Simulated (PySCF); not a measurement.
# C₂H₆B₂F₂: core binding energies at several levels of theory

Aim: compute the core binding energies of C₂H₆B₂F₂ (`CBCB(F)F`) at several levels, and see how far they spread and what each costs.

Computed with PySCF 2.14.0, with density-fitted response routines of our own, on a single molecule in the gas phase. Atoms are numbered from 0 throughout.

**1. Starting geometry**

12 atoms, charge 0, multiplicity 1; geometry from: GFN2-xTB. The atoms were then displaced at random by about 0.01 Å, so the start is not that level's minimum.

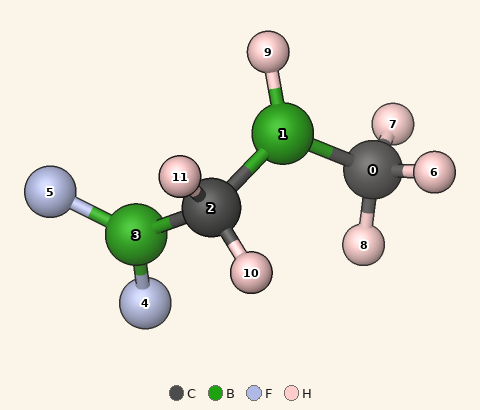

The starting geometry (carbon dark grey, boron green, fluorine light blue, hydrogen pink), atoms numbered.

**2. Optimising the geometry at PBE0-D3(BJ)/def2-SVP**

Job settings and geometry (Å):

```
{"job": {"xc": "PBE0", "basis": "def2-SVP", "d3": "d3bj", "grid": 1, "shake": 0.01, "kind": "geom"}, "charge": 0, "multiplicity": 1}
C      1.632060    -0.274320     0.589470
B      0.611960    -0.178340    -0.626480
C     -0.714350     0.706790    -0.524930
B     -1.794430    -0.185480     0.087840
F     -1.990950    -0.367330     1.380530
F     -2.690830    -0.868690    -0.641390
H      2.395030     0.506200     0.447250
H      2.149260    -1.194760     0.649950
H      1.143130    -0.036030     1.564590
H      0.831530    -0.760910    -1.605930
H     -0.534280     1.551970     0.157480
H     -0.998440     1.072630    -1.487410
```

On the command line:

```sh
OMP_NUM_THREADS=1 python probes_run.py task.json out
```

This one command runs all jobs of the session in turn.

Standard output:

```text
step   0  E = -328.73868215  max force = 0.033139
step   1  E = -328.74306156  max force = 0.020853
step   2  E = -328.74352255  max force = 0.013500
step   3  E = -328.74475471  max force = 0.004565
step   4  E = -328.74482511  max force = 0.003581
step   5  E = -328.74495288  max force = 0.000701
step   6  E = -328.74496645  max force = 0.001421
step   7  E = -328.74500227  max force = 0.000651
step   8  E = -328.74500219  max force = 0.000517
step   9  E = -328.74500055  max force = 0.000431
optimisation converged
```

Wall time 41 s (1 thread of Arm Neoverse V2, shared host); peak memory 0.47 GiB.

Relaxation path:

```
step  energy from step 0 (eV)  largest force component (eV/Å)
   0                   0.0000                          1.7041
   1                  -0.1192                          1.0723
   2                  -0.1317                          0.6942
   3                  -0.1652                          0.2347
   4                  -0.1672                          0.1841
   5                  -0.1706                          0.0360
   6                  -0.1710                          0.0731
   7                  -0.1720                          0.0335
   8                  -0.1720                          0.0266
   9                  -0.1719                          0.0222
```

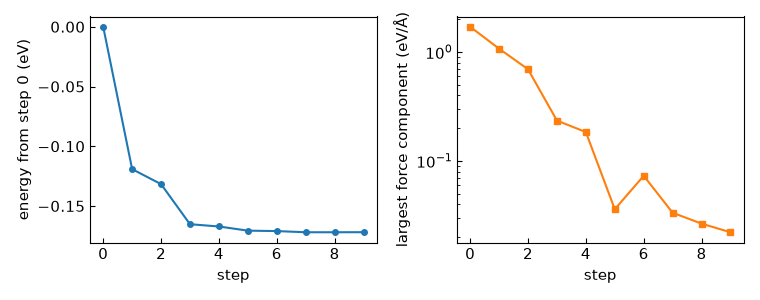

Energy and largest force along the relaxation.

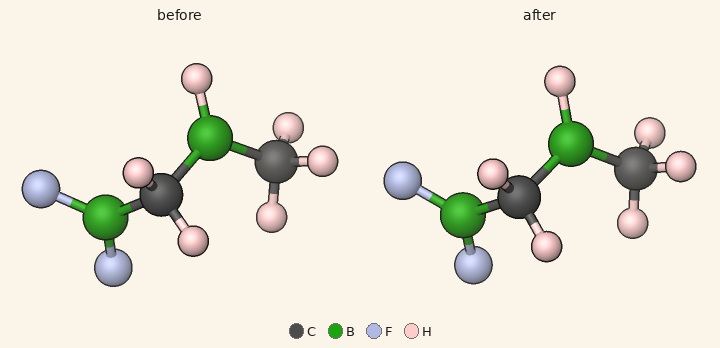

The geometry before (left) and after (right).

Distances of close pairs at the start and the end, largest changes first:

| bond | before (Å) | after (Å) | change (Å) |
| --- | --- | --- | --- |
| B1–H9 | 1.161 | 1.214 | +0.053 |
| C0–H7 | 1.058 | 1.100 | +0.043 |
| C2–H11 | 1.068 | 1.099 | +0.031 |
| C0–B1 | 1.590 | 1.560 | -0.030 |
| B1–C2 | 1.598 | 1.569 | -0.029 |
| C2–B3 | 1.529 | 1.557 | +0.027 |
| B3–F5 | 1.342 | 1.321 | -0.022 |
| C0–H8 | 1.117 | 1.101 | -0.016 |

The final coordinates are the input of the step that follows.

| at the end point | value |
| --- | --- |
| point group (found at 0.08 Å tolerance) | C1 |
| rotational constants (GHz, main isotopes) | 5.795, 2.110, 1.800 |
| dipole moment (D) | 1.73 |

**3. Core holes by ΔSCF: SCAN, X2C**

Job settings and geometry (Å):

```
{"job": {"kind": "xps"}, "charge": 0, "multiplicity": 1}
C      1.597332    -0.180203     0.623661
B      0.614094    -0.109662    -0.585019
C     -0.736425     0.686589    -0.520017
B     -1.786803    -0.304222     0.061317
F     -1.932088    -0.477721     1.365171
F     -2.556293    -1.051202    -0.709859
H      2.349555     0.610689     0.425298
H      2.165830    -1.120463     0.681617
H      1.144829     0.050107     1.600033
H      0.894782    -0.680504    -1.618993
H     -0.656248     1.525650     0.190022
H     -1.067383     1.017580    -1.514664
```

Level: delta-SCF UKS SCAN, pcX-2 on the ionised atom, pcseg-1 elsewhere, spin-free X2C.

Standard output:

```text
ground state, core basis on atom 0 (C), 145 functions
  cycle   1  E = -329.28164699  |g| = 7.44e-01
  cycle   2  E = -329.17584839  |g| = 1.07e+00
  cycle   3  E = -329.39289870  |g| = 1.18e-01
  cycle   4  E = -329.39553785  |g| = 2.92e-02
  cycle   5  E = -329.39572462  |g| = 5.89e-03
  cycle   6  E = -329.39573351  |g| = 2.69e-03
  cycle   7  E = -329.39573475  |g| = 9.46e-04
  cycle   8  E = -329.39573488  |g| = 3.00e-04
  E(ground) = -329.39154740 Eh
hole in C 1s of atom 0
  cycle   1  E = -318.16967993  |g| = 1.50e+00
  cycle   2  E = -317.73036370  |g| = 1.65e+00
  cycle   3  E = -318.69106093  |g| = 2.91e-01
  cycle   4  E = -318.72028354  |g| = 9.09e-02
  cycle   5  E = -318.72389530  |g| = 3.73e-02
  cycle   6  E = -318.72447144  |g| = 1.32e-02
  cycle   7  E = -318.72451041  |g| = 7.64e-03
  cycle   8  E = -318.72453252  |g| = 1.32e-03
  cycle   9  E = -318.72453267  |g| = 1.01e-03
  cycle  10  E = -318.72453383  |g| = 4.23e-04
  E(ion) = -318.71937498 Eh   <S^2> = 0.7658   hole on atom = 1.000   binding energy = 290.405 eV
ground state, core basis on atom 1 (B), 145 functions
  cycle   1  E = -329.38922908  |g| = 4.88e-02
  cycle   2  E = -329.38914071  |g| = 2.90e-02
  cycle   3  E = -329.38932002  |g| = 1.55e-02
  cycle   4  E = -329.38939511  |g| = 1.40e-03
  cycle   5  E = -329.38939529  |g| = 2.86e-04
  E(ground) = -329.38680036 Eh
hole in B 1s of atom 1
  cycle   1  E = -321.76955327  |g| = 1.16e+00
  cycle   2  E = -319.21044612  |g| = 2.16e+00
  cycle   3  E = -321.95052116  |g| = 7.69e-01
  cycle   4  E = -322.14272815  |g| = 2.40e-01
  cycle   5  E = -322.16753765  |g| = 1.43e-01
  cycle   6  E = -322.17670942  |g| = 3.95e-02
  cycle   7  E = -322.17746545  |g| = 1.59e-02
  cycle   8  E = -322.17761570  |g| = 5.60e-03
  cycle   9  E = -322.17763960  |g| = 2.79e-03
  cycle  10  E = -322.17764702  |g| = 1.45e-03
  cycle  11  E = -322.17764916  |g| = 1.21e-03
  cycle  12  E = -322.17765033  |g| = 3.59e-04
  E(ion) = -322.17606676 Eh   <S^2> = 0.7861   hole on atom = 1.000   binding energy = 196.214 eV
ground state, core basis on atom 2 (C), 145 functions
  cycle   1  E = -329.39606515  |g| = 5.71e-02
  cycle   2  E = -329.39602744  |g| = 1.86e-02
  cycle   3  E = -329.39602642  |g| = 1.89e-02
  cycle   4  E = -329.39612539  |g| = 1.80e-03
  cycle   5  E = -329.39612838  |g| = 1.93e-04
  E(ground) = -329.39230995 Eh
hole in C 1s of atom 2
  cycle   1  E = -318.16653003  |g| = 1.51e+00
  cycle   2  E = -317.63611025  |g| = 1.72e+00
  cycle   3  E = -318.67473232  |g| = 3.69e-01
  cycle   4  E = -318.70729094  |g| = 2.37e-01
  cycle   5  E = -318.72481385  |g| = 4.08e-02
  cycle   6  E = -318.72526382  |g| = 1.31e-02
  cycle   7  E = -318.72533720  |g| = 5.81e-03
  cycle   8  E = -318.72535685  |g| = 1.67e-03
  cycle   9  E = -318.72535805  |g| = 1.18e-03
  cycle  10  E = -318.72535836  |g| = 5.02e-04
  cycle  11  E = -318.72535871  |g| = 7.53e-05
  E(ion) = -318.72090477 Eh   <S^2> = 0.7657   hole on atom = 1.000   binding energy = 290.384 eV
ground state, core basis on atom 3 (B), 145 functions
  cycle   1  E = -329.39766857  |g| = 6.06e-02
  cycle   2  E = -329.39728686  |g| = 6.56e-02
  cycle   3  E = -329.39799253  |g| = 1.91e-02
  cycle   4  E = -329.39804506  |g| = 4.89e-03
  cycle   5  E = -329.39805252  |g| = 6.97e-04
  cycle   6  E = -329.39805144  |g| = 1.83e-04
  E(ground) = -329.39619566 Eh
hole in B 1s of atom 3
  cycle   1  E = -321.68609995  |g| = 1.17e+00
  cycle   2  E = -319.86322712  |g| = 1.92e+00
  cycle   3  E = -321.90355146  |g| = 4.93e-01
  cycle   4  E = -322.04747984  |g| = 1.80e-01
  cycle   5  E = -322.06052430  |g| = 9.85e-02
  cycle   6  E = -322.06354607  |g| = 5.46e-02
  cycle   7  E = -322.06481285  |g| = 1.04e-02
  cycle   8  E = -322.06486364  |g| = 6.69e-03
  cycle   9  E = -322.06488272  |g| = 3.75e-03
  cycle  10  E = -322.06488977  |g| = 1.80e-03
  cycle  11  E = -322.06489259  |g| = 1.04e-03
  cycle  12  E = -322.06489258  |g| = 2.96e-04
  E(ion) = -322.06590054 Eh   <S^2> = 0.7876   hole on atom = 1.000   binding energy = 199.467 eV
ground state, core basis on atom 4 (F), 145 functions
  cycle   1  E = -329.44080809  |g| = 1.25e-01
  cycle   2  E = -329.43985499  |g| = 1.01e-01
  cycle   3  E = -329.44061577  |g| = 6.66e-02
  cycle   4  E = -329.44120114  |g| = 4.99e-03
  cycle   5  E = -329.44120680  |g| = 9.34e-04
  cycle   6  E = -329.44120668  |g| = 2.54e-04
  E(ground) = -329.43967027 Eh
hole in F 1s of atom 4
  cycle   1  E = -303.07054668  |g| = 2.58e+00
  cycle   2  E = -303.03530901  |g| = 2.10e+00
  cycle   3  E = -303.89169475  |g| = 4.13e-01
  cycle   4  E = -303.90055166  |g| = 3.73e-01
  cycle   5  E = -303.94797220  |g| = 5.03e-02
  cycle   6  E = -303.94853125  |g| = 2.99e-02
  cycle   7  E = -303.94902107  |g| = 3.16e-03
  cycle   8  E = -303.94902435  |g| = 1.34e-03
  cycle   9  E = -303.94902590  |g| = 3.85e-04
  E(ion) = -303.95485059 Eh   <S^2> = 0.7563   hole on atom = 1.000   binding energy = 693.477 eV
```

Run time: 30 s. Hardware: 1 thread of Arm Neoverse V2, shared host; peak memory 0.5 GiB.

Binding energies by hole, beside the orbital energy of the ground state; the difference holds orbital relaxation and, for a density functional, its self-interaction error:

```
     hole  stands for                environment  ΔSCF (eV)  −ε (eV)   ⟨S²⟩
C1s on C0          C0  methyl carbon bonded to B     290.40    273.1  0.766
B1s on B1          B1     boron bonded to 2 C, H     196.21    180.4  0.786
C1s on C2          C2      sp3 CH2 bonded to 2 B     290.38    273.2  0.766
B1s on B3          B3     boron bonded to C, 2 F     199.47    182.9  0.788
F1s on F4      F4, F5       fluorine bonded to B     693.48    667.2  0.756
```

Each hole run stands for the others of its class of like atoms.

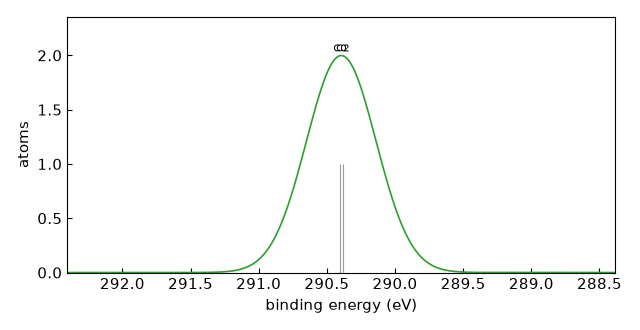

The C1s photoelectron lines, weighted by the number of atoms. Lines are broadened to a width of 0.60 eV (Gaussian).

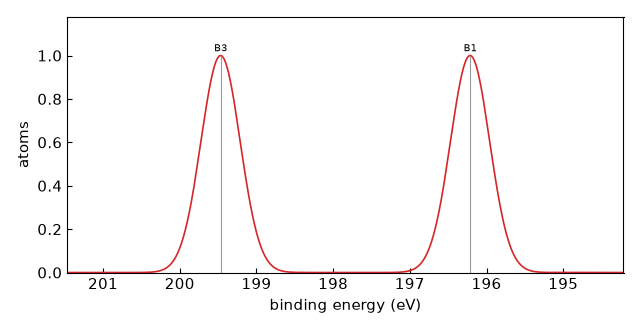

The B1s photoelectron lines, weighted by the number of atoms. Lines are broadened to a width of 0.60 eV (Gaussian).

**4. X-ray photoelectron lines: B3LYP, X2C**

Same as in step 3 but for these lines:

```diff
@@ -1,2 +1,2 @@
-{"job": {"kind": "xps"}, "charge": 0, "multiplicity": 1}
+{"job": {"kind": "xps", "xc": "B3LYP"}, "charge": 0, "multiplicity": 1}
 C      1.597332    -0.180203     0.623661
```

Level: delta-SCF UKS B3LYP, pcX-2 on the ionised atom, pcseg-1 elsewhere, spin-free X2C.

Standard output:

```text
ground state, core basis on atom 0 (C), 145 functions
  cycle   1  E = -329.42683836  |g| = 6.88e-01
  cycle   2  E = -329.36358725  |g| = 9.32e-01
  cycle   3  E = -329.52120989  |g| = 7.84e-02
  cycle   4  E = -329.52232363  |g| = 2.64e-02
  cycle   5  E = -329.52247747  |g| = 2.86e-03
  cycle   6  E = -329.52247979  |g| = 6.49e-04
  cycle   7  E = -329.52248010  |g| = 1.80e-04
  E(ground) = -329.52272827 Eh
hole in C 1s of atom 0
  cycle   1  E = -318.29896772  |g| = 1.51e+00
  cycle   2  E = -317.95318910  |g| = 1.60e+00
  cycle   3  E = -318.82380955  |g| = 2.38e-01
  cycle   4  E = -318.84517184  |g| = 5.38e-02
  cycle   5  E = -318.84644801  |g| = 2.00e-02
  cycle   6  E = -318.84663342  |g| = 5.18e-03
  cycle   7  E = -318.84664205  |g| = 2.22e-03
  cycle   8  E = -318.84664558  |g| = 6.02e-04
  cycle   9  E = -318.84664548  |g| = 4.50e-04
  E(ion) = -318.84682952 Eh   <S^2> = 0.7591   hole on atom = 1.000   binding energy = 290.506 eV
ground state, core basis on atom 1 (B), 145 functions
  cycle   1  E = -329.51765515  |g| = 3.23e-02
  cycle   2  E = -329.51766350  |g| = 8.68e-03
  cycle   3  E = -329.51767181  |g| = 6.67e-03
  cycle   4  E = -329.51768552  |g| = 4.51e-04
  E(ground) = -329.51806854 Eh
hole in B 1s of atom 1
  cycle   1  E = -321.88443426  |g| = 1.16e+00
  cycle   2  E = -320.51238373  |g| = 1.86e+00
  cycle   3  E = -322.19118598  |g| = 4.74e-01
  cycle   4  E = -322.28208052  |g| = 1.95e-01
  cycle   5  E = -322.29324183  |g| = 7.27e-02
  cycle   6  E = -322.29523020  |g| = 2.35e-02
  cycle   7  E = -322.29545854  |g| = 5.67e-03
  cycle   8  E = -322.29547564  |g| = 2.05e-03
  cycle   9  E = -322.29547860  |g| = 9.28e-04
  cycle  10  E = -322.29547938  |g| = 4.78e-04
  E(ion) = -322.29581830 Eh   <S^2> = 0.7620   hole on atom = 1.000   binding energy = 196.527 eV
ground state, core basis on atom 2 (C), 145 functions
  cycle   1  E = -329.52263543  |g| = 4.13e-02
  cycle   2  E = -329.52262734  |g| = 1.26e-02
  cycle   3  E = -329.52262622  |g| = 1.30e-02
  cycle   4  E = -329.52266392  |g| = 1.40e-03
  cycle   5  E = -329.52266548  |g| = 1.42e-04
  E(ground) = -329.52300139 Eh
hole in C 1s of atom 2
  cycle   1  E = -318.29673297  |g| = 1.52e+00
  cycle   2  E = -317.88941629  |g| = 1.65e+00
  cycle   3  E = -318.81782818  |g| = 2.88e-01
  cycle   4  E = -318.84124903  |g| = 1.57e-01
  cycle   5  E = -318.84906373  |g| = 2.31e-02
  cycle   6  E = -318.84924901  |g| = 6.08e-03
  cycle   7  E = -318.84926732  |g| = 1.79e-03
  cycle   8  E = -318.84927055  |g| = 6.22e-04
  cycle   9  E = -318.84927025  |g| = 2.58e-04
  E(ion) = -318.84964607 Eh   <S^2> = 0.7586   hole on atom = 1.000   binding energy = 290.437 eV
ground state, core basis on atom 3 (B), 145 functions
  cycle   1  E = -329.52691736  |g| = 3.91e-02
  cycle   2  E = -329.52690391  |g| = 2.80e-02
  cycle   3  E = -329.52701787  |g| = 1.31e-02
  cycle   4  E = -329.52704333  |g| = 2.72e-03
  cycle   5  E = -329.52704434  |g| = 3.92e-04
  E(ground) = -329.52764292 Eh
hole in B 1s of atom 3
  cycle   1  E = -321.80095160  |g| = 1.17e+00
  cycle   2  E = -320.13646974  |g| = 1.83e+00
  cycle   3  E = -322.02889816  |g| = 4.87e-01
  cycle   4  E = -322.16871865  |g| = 1.52e-01
  cycle   5  E = -322.17894444  |g| = 7.22e-02
  cycle   6  E = -322.18101271  |g| = 3.43e-02
  cycle   7  E = -322.18143127  |g| = 7.59e-03
  cycle   8  E = -322.18145921  |g| = 3.75e-03
  cycle   9  E = -322.18146677  |g| = 1.27e-03
  cycle  10  E = -322.18146939  |g| = 8.35e-04
  cycle  11  E = -322.18146974  |g| = 3.25e-04
  E(ion) = -322.18208179 Eh   <S^2> = 0.7636   hole on atom = 1.000   binding energy = 199.883 eV
ground state, core basis on atom 4 (F), 145 functions
  cycle   1  E = -329.57352383  |g| = 8.57e-02
  cycle   2  E = -329.57327130  |g| = 5.67e-02
  cycle   3  E = -329.57350506  |g| = 3.97e-02
  cycle   4  E = -329.57372609  |g| = 2.86e-03
  cycle   5  E = -329.57372796  |g| = 3.87e-04
  E(ground) = -329.57421383 Eh
hole in F 1s of atom 4
  cycle   1  E = -303.21293169  |g| = 2.60e+00
  cycle   2  E = -303.27942530  |g| = 2.06e+00
  cycle   3  E = -304.06918011  |g| = 3.19e-01
  cycle   4  E = -304.07540491  |g| = 2.62e-01
  cycle   5  E = -304.09840970  |g| = 2.43e-02
  cycle   6  E = -304.09857444  |g| = 1.25e-02
  cycle   7  E = -304.09865574  |g| = 9.82e-04
  cycle   8  E = -304.09865547  |g| = 4.19e-04
  E(ion) = -304.09911195 Eh   <S^2> = 0.7543   hole on atom = 1.000   binding energy = 693.213 eV
```

Run time: 33 s. Hardware: 1 thread of Arm Neoverse V2, shared host; peak memory 0.55 GiB.

The holes in one table. −ε is the ground-state orbital energy:

```csv
hole,stands for,environment,ΔSCF (eV),−ε (eV),⟨S²⟩
C1s on C0,C0,methyl carbon bonded to B,290.51,276.5,0.759
B1s on B1,B1,"boron bonded to 2 C, H",196.53,184.0,0.762
C1s on C2,C2,sp3 CH2 bonded to 2 B,290.44,276.6,0.759
B1s on B3,B3,"boron bonded to C, 2 F",199.88,186.5,0.764
F1s on F4,"F4, F5",fluorine bonded to B,693.21,672.6,0.754
```

Each hole run stands for the others of its class of like atoms.

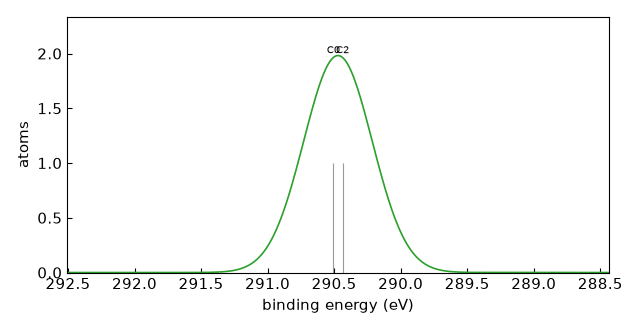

The C1s photoelectron lines, weighted by the number of atoms. Lines are broadened to a width of 0.60 eV (Gaussian).

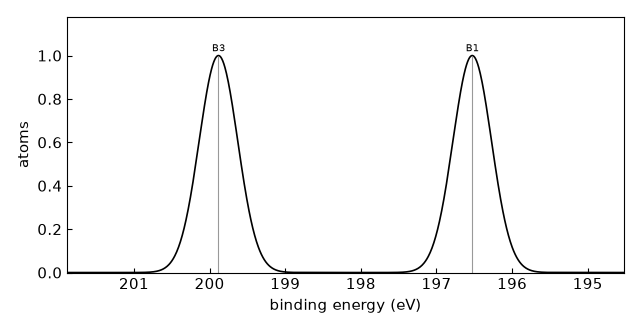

The B1s photoelectron lines, weighted by the number of atoms. Lines are broadened to a width of 0.60 eV (Gaussian).

(Continued in part 2 of 4.)
